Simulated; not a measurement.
# HgO (model cell, started as zinc blende): phonon inputs changed

Which inputs matter for the phonons of HgO (model cell, started as zinc blende), and which break the run?

Calculated with an electronic-structure code; DFT PBEsol, scalar-relativistic, plane waves, PAW.

The structure was built from a prototype and need not be the compound's stable phase.

### 1. The starting structure

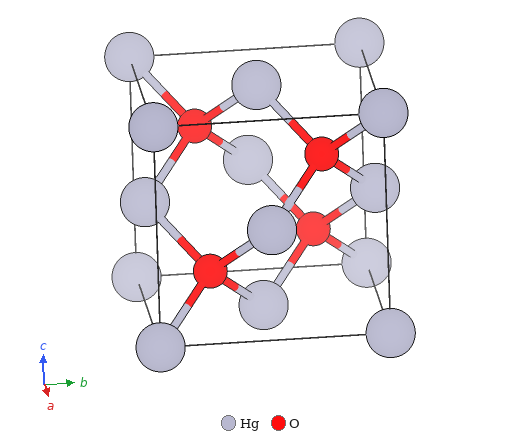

The cell as given, slightly off an axis (mercury light grey, oxygen red). This picture shows the conventional cell, with its axes. Bonds to atoms that aren't drawn are left out. Some periodic images of atoms are drawn too.

### 2. Modes at Γ

The cell comes from relaxations at this level that are not shown. The zone centre comes first: it holds the modes that light can see, as far as symmetry allows. No field response is asked, since the mesh shows no gap.

Input file input.yaml:

```yaml
crystal:
  lattice:
    - [0.0, 2.5981114436, 2.5981114436]
    - [2.5981114436, 0.0, 2.5981114436]
    - [2.5981114436, 2.5981114436, 0.0]
  atoms:
    - { symbol: Hg, position: [0.0, 0.0, 0.0] }
    - { symbol: O, position: [0.25, 0.25, 0.25] }
kpoints:
  mp_grid: { grid: [12, 12, 12] }
hamiltonian:
  xc: pbesol
scf:
  occupations: { method: methfessel_paxton, width: 0.15 }
output:
  eigenvalues: true
phonons:
  method: dfpt
```

The run is started by

```
$ dft run input.yaml --threads 4 --pin off --max-ram 7168MiB --backend cpu --events-out ev --progress --plain --runs-dir out
```

Numbers of over 12 decimals in the logs are rounded to 6 here.

What it wrote:

```text
zone centre: on kpoints.mp_grid the ground state, and the responses unless they are solved on pairs of k-points, stand on 163 of the mesh's 1728 k-points, reduced under 8 symmetry operations, with k and −k counted as one. Each operation leaves every solved displacement unchanged or reverses it
Engine: dft, x86_64-unknown-linux-gnu
Pseudopotentials: kind: paw
Pseudopotential: Hg, paw, valence charge 20, recommended cutoff 420 eV (normal), Hg.paw
Pseudopotential: O, paw, valence charge 6, recommended cutoff 420 eV (normal), O.paw
Functional definition: PBEsol
  exchange = pbesol_x
  correlation = pbesol_c
Crystal: 2 atoms, lattice volume = 35.075 Å³
Basis set: ecut = 420 eV, 701 PW (Γ), exchange–correlation on 50×50×50 points (8 copies of the dense FFT grid, shifted against one another)
Bands: 17, of which v1, the nominal top of the filled ones, is band 13 counted from 1 (12 counted from 0)
Symmetry: 24 space group operations
k-points: 163 of 1728 (irreducible under 8 space group operations, time reversal used)
Non-local potential: Hg, projectors of the file, l = 0: 3, l = 1: 2, l = 2: 2, l = 3: 1
Non-local potential: O, projectors of the file, l = 0: 2, l = 1: 2, l = 2: 1
PAW form: soft (Blöchl's): semilocal exchange-correlation on the pseudo side does not see the compensation charge
PAW frozen core: Hg, regenerated for the run's functional, and the local potential with it (the file was generated under x = pbe(κ = 0.804, μ = 0.219515), c = pbe(β = 0.066725))
PAW frozen core: O, regenerated for the run's functional, and the local potential with it (the file was generated under x = pbe(κ = 0.804, μ = 0.219515), c = pbe(β = 0.066725))
PAW one-centre angular grid: Hg, 590 points (default); XC on 64 Gauss nodes
PAW one-centre angular grid: O, 110 points (default); XC on 64 Gauss nodes
Initial density: superposition of atomic densities (neutral atoms: chi_scale 0, normalization atom), corrected by the library's trained network
Initial wavefunctions: pseudopotential atomic-orbital guess
Functional: x = pbesol(κ = 0.804, μ = 0.123457), c = pbesol(β = 0.046)
SCF iter   1: F=—  HF=-14226.735047 eV  |F-HF|=—  |Δ(HF+E_count)|=         —  Δρ=1.57e-2  dr2=8.04e-2  ethr=1.77e-3  ⟨swp⟩=5.2  Hψ=12596  notcnv=0
preconditioner: auto → Kerker (q_TF=auto, 2.595 Å⁻¹)  [metal: Δε(μ)=0.021 eV  Ē_g=13.047 eV  σ=0.150 eV  W_gap=0.12  n_scr=14 (ndim 8)  ℏωp=26.6 eV  f_vac=0.118  D(μ)=0.21/eV (n_scr^D=0)]
SCF iter   2: F=—  HF=-14226.718040 eV  |F-HF|=—  |Δ(HF+E_count)|=   1.70e-2  S|Δr|=    0.00e0  Δρ=2.71e-3  dr2=1.18e-3  ethr=3.09e-4  ⟨swp⟩=2.0  Hψ=4593  notcnv=0
SCF iter   3: F=—  HF=-14226.718131 eV  |F-HF|=—  |Δ(HF+E_count)|=   9.00e-5  S|Δr|=    0.00e0  Δρ=1.38e-3  dr2=4.65e-4  ethr=4.53e-6  ⟨swp⟩=2.0  Hψ=3395  notcnv=0
SCF iter   4: F=—  HF=-14226.718193 eV  |F-HF|=—  |Δ(HF+E_count)|=   6.22e-5  S|Δr|=    0.00e0  Δρ=3.21e-4  dr2=6.08e-5  ethr=1.79e-6  ⟨swp⟩=1.8  Hψ=3885  notcnv=0
SCF iter   5: F=—  HF=-14226.718229 eV  |F-HF|=—  |Δ(HF+E_count)|=   3.58e-5  S|Δr|=    0.00e0  Δρ=1.14e-4  dr2=5.97e-6  ethr=2.34e-7  ⟨swp⟩=2.0  Hψ=4009  notcnv=0
SCF iter   6: F=—  HF=-14226.718236 eV  |F-HF|=—  |Δ(HF+E_count)|=   7.14e-6  S|Δr|=    0.00e0  Δρ=1.82e-5  dr2=1.25e-7  ethr=2.30e-8  ⟨swp⟩=2.0  Hψ=4017  notcnv=0
SCF iter   7: F=—  HF=-14226.718239 eV  |F-HF|=—  |Δ(HF+E_count)|=   2.86e-6  S|Δr|=    0.00e0  Δρ=6.97e-6  dr2=1.68e-8  ethr=4.79e-10  ⟨swp⟩=2.0  Hψ=4138  notcnv=0
SCF iter   8: F=—  HF=-14226.718239 eV  |F-HF|=—  |Δ(HF+E_count)|=   1.00e-8  S|Δr|=    0.00e0  Δρ=2.73e-6  dr2=2.87e-9  ethr=6.48e-11  ⟨swp⟩=2.0  Hψ=4065  notcnv=0
SCF iter   9: F=—  HF=-14226.718239 eV  |F-HF|=—  |Δ(HF+E_count)|=  7.24e-10  S|Δr|=    0.00e0  Δρ=8.37e-7  dr2=2.72e-10  ethr=1.10e-11  ⟨swp⟩=2.0  Hψ=3253  notcnv=0
SCF iter  10: F=-14226.718239 eV  HF=-14226.718239 eV  |F-HF|=1.46e-11  |Δ(HF+E_count)|=  7.64e-11  S|Δr|=    0.00e0  Δρ=1.04e-7  dr2=3.95e-12  ethr=1.00e-12  ⟨swp⟩=4.0  Hψ=12716  notcnv=0
SCF 1 converged in 10 iterations: F = -14226.718239 eV  dr2 = 3.95e-12
  greatest PAW one-centre occupation: 1.000 electrons in one spin orbital (limit 2), on the Hg atom at site 0 (counted from 0), in its partial waves of l = 0
DFPT response loops at Γ: preconditioner auto → Kerker (q_TF=auto, 2.595 Å⁻¹) (partly filled bands, converged f_vac=0.110); β = 1.00, the filter's whole step (`scf.mixing.beta` (0.50) is not read by the response loops under this deck's `scf.mixing.preconditioner`; to damp them name `kerker` or `kerker_dos`, under which they read `scf.mixing.beta`, and type it under 1.00, their step now; both keys bind the ground state too); Broyden in place of MSR1
SCF converged after 10 iterations
Stability not checked: this state was not tested for a lower state beside it, because cold or Methfessel-Paxton smearing, or corrected tetrahedra, fill the levels in a way that the test cannot read (fill_not_monotonic; see scf.lower_state_search)
Free energy (F): -14226.718239 eV
Harris-Foulkes:  -14226.718239 eV  (|F-HF|=1.46e-11)
Internal energy: -14226.718892 eV  (E = F + TS)
E sigma→0 (E₀):  -14226.718402 eV
Entropy (-TS):   0.000654 eV (0.327 meV/atom)
Fermi energy:    9.576914 eV
Step filling:    the computed levels leave a gap of 0.0000 eV = 0.0 smearing widths at the electron count; against every level under it full and every level over it empty, smearing changes F+E_penalty+E_count by +0.164 meV and its σ→0 estimate by +9.79e-4 meV
--- Per-component energies (eV) ---
  E_band       = -447.697650
  E_kinetic    = 774.185854
  E_local      = -3181.033577  (includes V_loc(G=0)·N_el)
  E_nonlocal   = 127.315054
  E_hartree    = 1330.549005
  E_xc         = -289.323270
  E_vxc        = -351.920975  (∫ρ·V_xc dr)
  E_paw        = -9952.312698  (= ΣΔE_a)
  E_vpaw       = -477.345095  (= ΣTr[D̂ρ^β])
  E_aug_tail   = 0.003146  (compensation charges beyond the density's cutoff)
  E_ewald      = -3036.466345
  E_core_change = 0.363939  (= ΣΔE_core)
  E_smearing   = 0.000654  (= −TS)
  E_closure    = 0.000000  (closes the sum)
  Σ components = -14226.718239   (vs F -14226.718239, Δ=0.00e0)
--- Band table (eV; the first three rows and the last of 163) ---
  k-point 0: bands = [... 9 lower, 4.6067, 7.6015, 9.5666, 9.5666, 9.5666, 20.9296, 20.9296, 20.9296]
  k-point 1: bands = [... 9 lower, 4.6015, 7.6152, 9.5230, 9.5230, 9.5964, 20.0817, 20.9720, 20.9720]
  k-point 2: bands = [... 9 lower, 4.5957, 7.5002, 9.3977, 9.3977, 9.8078, 18.5942, 21.0623, 21.0623]
  k-point 162: bands = [... 9 lower, 5.3099, 5.6115, 6.8592, 7.9590, 14.2069, 15.9005, 17.9701, 18.3617]
--- Phonons (Γ-DFPT): 2 representative perturbations + reference, on 163 of 1728 k-points (Σ response iterations 6) ---
  k mesh reduced under 8 symmetry operations, with k and −k counted as one. Each operation leaves every solved displacement unchanged or reverses it
  ASR residual: 5.147e-5 → 0.000e0 eV/Å²; symmetrization residual: 2.037e-6 eV/Å²
  ASR residual per site (eV/Å²): 4.07e-6 5.15e-5
  Γ frequencies (cm⁻¹): 0.00 0.00 0.00 181.24 181.24 181.24
  non-analytic LO–TO correction: not included (Born effective charges unavailable; polar crystals: no LO–TO splitting at Γ)
```

It took 3.6 s on 4 threads of AMD EPYC 9R45, shared host; peak memory 0.6 GiB; 13 s of CPU time.

Reading the cycles: dr2 is the Hartree energy of the density residual (eV), the measure of convergence; HF is the Harris–Foulkes estimate of the energy, which meets the free energy F at convergence.

This step gave:

```
volume per atom                                         : 17.54 Å³
gap on the k-mesh                                       : 0 eV
sum-rule residual before enforcement                    : 5.15e-5 eV/Å²
point group                                             : -43m
highest optical mode at the zone centre (no LO-TO term) : 181.2 cm⁻¹
lowest optical zone-centre mode                         : 181.2 cm⁻¹
```

Patterns of degenerate modes are one choice out of their space. The modes at Γ (shares of kinetic energy by element, %):

| mode | frequency (cm⁻¹) | symmetry | Hg % | O % |
| --- | --- | --- | --- | --- |
| 1 | 0.0 | acoustic | 93 | 7 |
| 2 | 0.0 | acoustic | 93 | 7 |
| 3 | 0.0 | acoustic | 93 | 7 |
| 4 | 181.2 | T2 | 7 | 93 |
| 5 | 181.2 | T2 | 7 | 93 |
| 6 | 181.2 | T2 | 7 | 93 |

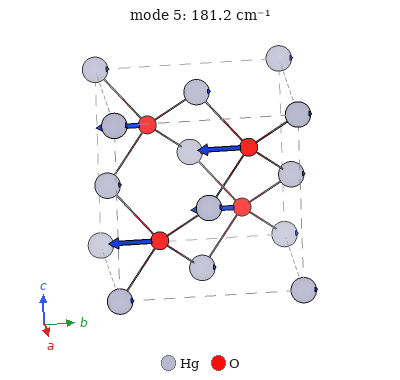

Displacement patterns of mode 5 at Γ; arrows are exaggerated. Bonds to atoms that aren't drawn are left out. Some periodic images of atoms are drawn too.

Before it was imposed, the acoustic sum rule was missed by 5.1e-5 eV/Å². Small misses are needed for a sound result but don't prove that mesh and cutoff are converged. The lowest optical mode is real, 181 cm⁻¹.

### 3. Phonons on a q mesh

Stability and thermal properties need the whole zone. Linear response on a 4×4×4 q mesh gives force constants as far as a supercell of that size would.

Edit input.yaml of step 2 so:

```diff
@@ -18 +18,8 @@
   method: dfpt
+  qmesh: [4, 4, 4]
+  temperatures: { t_max: 1000, t_step: 50 }
+  qpath:
+    path:
+      - [[0.0, 0.0, 0.0], [-0.5, -0.5, 0.0], [-0.375, -0.375, 0.25]]
+      - [[-0.375, 0.0, 0.375], [0.0, 0.0, 0.0], [0.0, 0.0, 0.5], [-0.5, -0.25, 0.25], [-0.5, -0.5, 0.0]]
+    npoints: 10
```

What it wrote:

```text
Warning: phonons: the dynamical matrix that this run interpolates holds no multipole term above the dipole-dipole one, and a site of this crystal is no centre of inversion, so its interpolated transverse optical and acoustic branches and sound speeds can stay off near Gamma, and the density of states and the thermodynamics with them. What a run solves at a wave vector of phonons.qpoints, Gamma apart, where the deck admits one, is free of this, and under fd what a larger phonons.supercell samples
[...]
Crystal: 2 atoms, lattice volume = 35.075 Å³
Basis set: ecut = 420 eV, 701 PW (Γ), exchange–correlation on 50×50×50 points (8 copies of the dense FFT grid, shifted against one another)
Bands: 17, of which v1, the nominal top of the filled ones, is band 13 counted from 1 (12 counted from 0)
Symmetry: 24 space group operations
k-points: 72 of 1728 (time reversal used)
[...]
SCF iter   1: F=—  HF=-14226.734987 eV  |F-HF|=—  |Δ(HF+E_count)|=         —  Δρ=1.57e-2  dr2=8.03e-2  ethr=1.77e-3  ⟨swp⟩=5.2  Hψ=5530  notcnv=0
[...]
SCF iter  10: F=-14226.718239 eV  HF=-14226.718239 eV  |F-HF|=5.46e-12  |Δ(HF+E_count)|=  8.73e-11  S|Δr|=    0.00e0  Δρ=1.08e-7  dr2=4.02e-12  ethr=1.00e-12  ⟨swp⟩=4.0  Hψ=5602  notcnv=0
SCF 1 converged in 10 iterations: F = -14226.718239 eV  dr2 = 4.02e-12
[...]
iter 1 solved again at ethr=1.27e-7 eV; its pass at ethr=3.10e-3 eV (dr2=3.30e-5 eV) is discarded
SCF iter   1: F=—  HF=-14226.718237 eV  |F-HF|=—  |Δ(HF+E_count)|=         —  Δρ=5.82e-7  dr2=9.44e-11  ethr=1.27e-7  ⟨swp⟩=3.0  Hψ=8860  notcnv=0
eigensolver tolerance schedule: the retry pair's looser diagonalisation over-reported the residual by 349398.96 of it (diagonalisation noise at an unbounded share of the residual, at the tolerance the schedule requests for it); recorded, not acted on — ethr = c·dr2/N_el stays at c = 1.0e-1
[...]
SCF iter   2: F=—  HF=-14226.718239 eV  |F-HF|=—  |Δ(HF+E_count)|=   1.86e-6  S|Δr|=    0.00e0  Δρ=5.29e-7  dr2=8.69e-11  ethr=1.00e-12  ⟨swp⟩=3.0  Hψ=2795  notcnv=0
[...]
SCF iter   4: F=-14226.718239 eV  HF=-14226.718239 eV  |F-HF|=5.46e-12  |Δ(HF+E_count)|=  3.64e-12  S|Δr|=    0.00e0  Δρ=4.31e-8  dr2=6.88e-13  ethr=1.00e-12  ⟨swp⟩=2.5  Hψ=2605  notcnv=0
SCF 2 converged in 4 iterations: F = -14226.718239 eV  dr2 = 6.88e-13
k-points: 280 of 1728 (irreducible under 4 space group operations, time reversal used)
[...]
SCF iter   5: F=-14226.718403 eV  HF=-14226.718403 eV  |F-HF|=3.64e-12  |Δ(HF+E_count)|=  5.46e-12  Δρ=1.35e-7  dr2=3.68e-12  ethr=1.00e-12  ⟨swp⟩=4.4  Hψ=14079  notcnv=0
WARN: a fill by count may have filled part of one level: at k-index 0 the highest filled band, 9.566786 eV, and the lowest empty band, 9.566786 eV, stand 8.882e-15 eV apart, within the solve's uncertainty, 1.000e-5 eV. If they are one level, whatever splits it, however little, can move the result. A smearing (`scf.occupations.method` with a `width`) well over the split that the run's distortions make, where the deck  [...]
SCF 3 converged in 5 iterations: F = -14226.718403 eV  dr2 = 3.68e-12
NSCF: frozen V_eff on 280 k-points
[...]
phonons: the run's symmetry doesn't show that the Born effective charges vanish, and it interpolates frequencies without the dipole-dipole term. In a polar insulator or semiconductor they then lack LO-TO splitting, and the branches near Gamma, sound speeds, density of states, thermodynamics and thermal conductivity can be off. Where the input admits it, phonons.dielectric: true or phonons.non_analytic_term supplies t [...]
[...]
DFPT response loops at q = (0, 0, 0) (fractional): preconditioner auto → Kerker (q_TF=auto, 2.595 Å⁻¹) (partly filled bands, converged f_vac=0.110); β = 1.00, the filter's whole step (`scf.mixing.beta` (0.50) is not read by the response loops under this deck's `scf.mixing.preconditioner`; to damp them name `kerker` or `kerker_dos`, under which they read `scf.mixing.beta`, and type it under 1.00, their step now; both keys bind the ground state too); Broyden in place of MSR1
[...]
SCF converged after 10 iterations
[...]
Free energy (F): -14226.718239 eV
[...]
Internal energy: -14226.718892 eV  (E = F + TS)
E sigma→0 (E₀):  -14226.718402 eV
Entropy (-TS):   0.000654 eV (0.327 meV/atom)
Fermi energy:    9.576914 eV
[...]
--- Band table (eV; the first three rows and the last of 72) ---
  k-point 0: bands = [... 9 lower, 4.6067, 7.6015, 9.5666, 9.5666, 9.5666, 20.9296, 20.9296, 20.9296]
  k-point 1: bands = [... 9 lower, 4.6015, 7.6152, 9.5230, 9.5230, 9.5964, 20.0817, 20.9720, 20.9720]
  k-point 2: bands = [... 9 lower, 4.5957, 7.5002, 9.3977, 9.3977, 9.8078, 18.5942, 21.0623, 21.0623]
  k-point 71: bands = [... 9 lower, 5.3099, 5.6115, 6.8592, 7.9590, 14.2069, 15.9005, 17.9701, 18.3617]
--- Phonons (Γ-DFPT): 2 representative perturbations + reference (Σ response iterations 6) ---
  ASR residual: 6.110e-5 → 0.000e0 eV/Å²; symmetrization residual: 2.026e-6 eV/Å²
  ASR residual per site (eV/Å²): 1.48e-6 6.11e-5
  Γ frequencies (cm⁻¹): 0.00 0.00 0.00 181.24 181.24 181.24
--- Phonons (arbitrary-q DFPT): 8 irreducible q on the 4×4×4 mesh ---
  q = [0.0000, 0.0000, 0.0000] (star 1, of the zone-centre solve; hermiticity 2.26e-6, symmetrization 1.07e-11): -0.00 -0.00 0.00 181.24 181.24 181.24
  q = [0.0000, 0.0000, 0.2500] (star 8, 2 solved perturbations on 936 of 1728 k-point pairs; hermiticity 1.35e-6, symmetrization 1.17e-12): 2.97 2.97 81.25 246.81 246.81 363.39
[...]
q = [0.0000, 0.2500, 0.2500] (star 6, 4 solved perturbations in 1608 linear systems a pass and spin channel, the states on 510 of 1728 k-point pairs; hermiticity 5.00e-7, symmetrization 3.31e-13): 10.30 10.30 85.38 288.70 288.70 363.39
[...]
sum rule: each row above includes the acoustic sum rule's correction from the zone centre's row sums; it moved no ω² by more than (1.02 cm⁻¹)²
  mesh force constants: q→R imaginary residual 2.06e-18; ASR residual 6.110e-5 → 0.000e0 eV/Å²; symmetrization residual 2.665e-15 eV/Å²
  interpolated dispersion: 62 rows × 6 modes
  density of states and harmonic sums: on the 20×20×20 q-mesh, interpolated from the force constants of a 4×4×4 supercell (no non-analytic term)
  largest difference from the sums on the solved wave vectors: F 8.55e-2 eV, S 9.40e-5 and C_V 8.82e-6 eV/K
  zero-point energy: 0.071108 eV/cell   skipped modes (ω ≤ 0): 59, of them read as no rigid motion or as one in doubt: 56 (1.445e-1 modes/cell left out, lowest -18.37 cm⁻¹)   left out of the sums: 2.41e-2 of the cell's modes: C_V's classical limit lies that fraction below 3 k_B per atom; for a crystal, a wire or a layer, F and S can be off by more, and a phonons.interpolated_qmesh denser along its periods is the remedy for the sampling
```

It took 91 s on 4 threads; peak memory 2.3 GiB.

Numbers from this step:

| Property | Result |
| --- | --- |
| sum-rule residual before enforcement | 6.11e-5 eV/Å² |
| lowest frequency on the path | -18.37 cm⁻¹ |
| highest frequency on the path or at a solved wavevector | 406.7 cm⁻¹ |
| lowest mode on the q mesh (acoustic modes at Γ apart) | 2.97 cm⁻¹ |

Frequencies (cm⁻¹) solved at each irreducible wavevector; negative means imaginary. Frequencies by wavevector, by row:

| q in reciprocal lattice units | star | mode 1 | mode 2 | mode 3 | mode 4 | mode 5 | mode 6 |
| --- | --- | --- | --- | --- | --- | --- | --- |
| 0 0 0 | 1 | 0 | 0 | 0 | 181.2 | 181.2 | 181.2 |
| 0 0 0.25 | 8 | 3 | 3 | 81.2 | 246.8 | 246.8 | 363.4 |
| 0 0 -0.5 | 4 | 9.8 | 9.8 | 109.4 | 284.2 | 284.2 | 406.7 |
| 0 0.25 0.25 | 6 | 10.3 | 10.3 | 85.4 | 288.7 | 288.7 | 363.4 |
| 0 0.25 -0.5 | 24 | 14.5 | 35.1 | 108.1 | 318.4 | 340.1 | 394.1 |
| 0 0.25 -0.25 | 12 | 8.3 | 38.5 | 101.2 | 287.8 | 335.8 | 387.8 |
| 0 -0.5 -0.5 | 3 | 19.6 | 19.6 | 117.2 | 345.6 | 345.6 | 396.3 |
| 0.25 -0.5 -0.25 | 6 | 31.4 | 35.6 | 111.2 | 350.2 | 356.4 | 389.5 |

Symmetry leaves 8 wavevectors to solve. The lowest mode among them, the acoustic zeros apart, lies at q = (0, 0, 0.25) and is real, 3.0 cm⁻¹. Between them the interpolated path dips to 18i cm⁻¹.

(Part 1 of 2 ends here.)

[Logs are printed without paths, hosts, clocks, repeated set-up lines and the standing remarks that a program may print on its own settings, such as how far it seeks lower states.]

[Hosts, paths, dates, database ids (printed as entryN), source tags and the programs' standing remarks are cut or masked in the printed files.]
